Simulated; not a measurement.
# RbW: candidate structures, part 2 of 4

Which of 2 starting structures gives the lowest energy for RbW? Each is relaxed alike.

DFT PBE, scalar-relativistic, plane waves, PAW.

## (4) Changing settings: mp_grid.grid [24, 24, 24], occupations.method tetrahedron, width left out

input.yaml

```yaml
crystal:
  lattice:
    - [0.0, 3.879274426, 3.879274426]
    - [3.879274426, 0.0, 3.879274426]
    - [3.879274426, 3.879274426, 0.0]
  atoms:
    - { symbol: Rb, position: [0.0, 0.0, 0.0] }
    - { symbol: W, position: [0.75, 0.75, 0.75] }
basis:
  ecutwfc: 420
kpoints:
  mp_grid: { grid: [24, 24, 24] }
hamiltonian:
  xc: pbe
scf:
  occupations: { method: tetrahedron }
output:
  forces: true
  eigenvalues: true
  stress: true
```

Command:

```sh
$ dft run input.yaml --threads 1 --pin off --max-ram 2560MiB --backend cpu --events-out ev --progress --plain --runs-dir out
```

The log of the run (excerpt; [...] marks lines left out):

```text
Warning: output.forces, output.stress, relax.cell or npt_langevin: where a Kohn–Sham band that disperses or a degenerate level is filled in part under the method tetrahedron, the forces or the stress that this run publishes need not agree with its energy (scf.occupations.method in the [...]
Warning: RAYON_NUM_THREADS=1 ignored (pool sized by the plan → 1); use --threads N
[...]
Pseudopotentials: kind: paw
Pseudopotential: Rb, paw, valence charge 9, recommended cutoff 420 eV (normal), Rb.paw
Pseudopotential: W, paw, valence charge 14, recommended cutoff 420 eV (normal), W.paw
[...]
Entropy (-TS):   -0.000001 eV (-0.000 meV/atom)
Fermi energy:    3.095993 eV
[...]
--- Forces (eV/Å), atoms counted from 1 ---
  atom   1  Rb     0.00000000    -0.00000000     0.00000000
  atom   2  W     -0.00000000     0.00000000    -0.00000000
[...]
--- Stress (GPa, compression-positive) ---
       -0.158091       0.000000       0.000000
        0.000000      -0.158091      -0.000000
        0.000000      -0.000000      -0.158091
  P = ⅓ Tr σ = -0.1581 GPa (-1.581 kbar)
--- Band table (eV; the first three rows and the last of 413) ---
  k-point 0: bands = ["-70.8183", "-35.0550", "-35.0550", "-35.0550", "-24.1990", "-8.3538", "-8.3538", "-8.3538", "0.2776", "3.0300", "3.0300", "3.1990", "3.1990", "3.1990", "6.3414", "6.3414"]
[...]
```

Wall time 68 s (1 thread of Arm Neoverse V2, shared host); peak memory 0.98 GiB.

```tsv
run	ending	energy change	pressure (GPa)	gap (eV)	force (eV/Å)	cycles	time
step 3	converged	0	0.0	0.00	0.00	-	3.9 min
variant	converged	-1.3 meV/atom (σ→0)	-0.2	0.00	0.00	8	68 s
```

Changing the k-point mesh and smearing moves the energy by -1.3 meV/atom (σ→0 values). More than one kind of setting changed, and this run alone doesn't tell their shares apart.

## (5) Candidate B: FeS type (P4/nmm, No. 129)

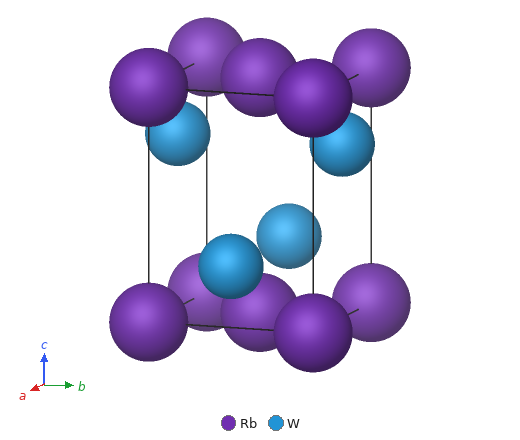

The start of candidate B, seen slightly off an axis (rubidium purple, tungsten blue); 1×1×1 cells, with atoms on the faces drawn twice.

```xyz
4
Lattice="4.4569 0.0000 0.0000 0.0000 4.4569 0.0000 0.0000 0.0000 6.1061" Properties=species:S:1:pos:R:3 pbc="T T T"
Rb    0.0000    0.0000    0.0000
Rb    2.2284    2.2284    0.0000
W     0.0000    2.2284    1.5888
W     2.2284    0.0000    4.5173
```

## (6) Quick check of gap, pressure and forces (candidate B)

input.yaml

```yaml
crystal:
  lattice:
    - [4.4568846853, 0.0, 0.0]
    - [0.0, 4.4568846853, 0.0]
    - [0.0, 0.0, 6.1060594104]
  atoms:
    - { symbol: Rb, position: [0.0, 0.0, 0.0] }
    - { symbol: Rb, position: [0.5, 0.5, 0.0] }
    - { symbol: W, position: [0.0, 0.5, 0.2602] }
    - { symbol: W, position: [0.5, 0.0, 0.7398] }
basis:
  ecutwfc: 420
kpoints:
  mp_grid: { grid: [4, 4, 4] }
hamiltonian:
  xc: pbe
scf:
  occupations: { method: gaussian, width: 0.1 }
  lower_state_search: "off"
output:
  forces: true
  stress: true
  eigenvalues: true
```

Command:

```sh
$ dft run input.yaml --threads 1 --pin off --max-ram 2560MiB --backend cpu --events-out ev --progress --plain --runs-dir out
```

The log of the run (excerpt; [...] marks lines left out):

```text
Warning: RAYON_NUM_THREADS=1 ignored (pool sized by the plan → 1); use --threads N
[...]
[... 4 set-up lines as earlier in the session ...]
[...]
Crystal: 4 atoms, lattice volume = 121.290 Å³
[...]
  atom   1  Rb     0.00000000     0.00000000    -0.00000000
  atom   2  Rb     0.00000000     0.00000000     0.00000000
  atom   3  W      0.00000000     0.00000000     3.72280043
  atom   4  W      0.00000000     0.00000000    -3.72280043
[...]
--- Stress (GPa, compression-positive) ---
        5.796774       0.000000       0.000000
        0.000000       5.796774       0.000000
        0.000000       0.000000       1.524649
  P = ⅓ Tr σ = 4.3727 GPa (43.727 kbar)
--- Band table (eV; the first three rows and the last of 18) ---
[... band rows left out ...]
[...]
```

Run time: 3.7 s. Hardware: 1 thread of Arm Neoverse V2, shared host; peak memory 0.36 GiB.

From the probe: pressure 4.4 GPa, largest force 3.72 eV/Å, gap on this mesh none (metal). Stress or forces are large, so a loose relaxation on a coarse mesh comes first.

[end of part 2 of 4]
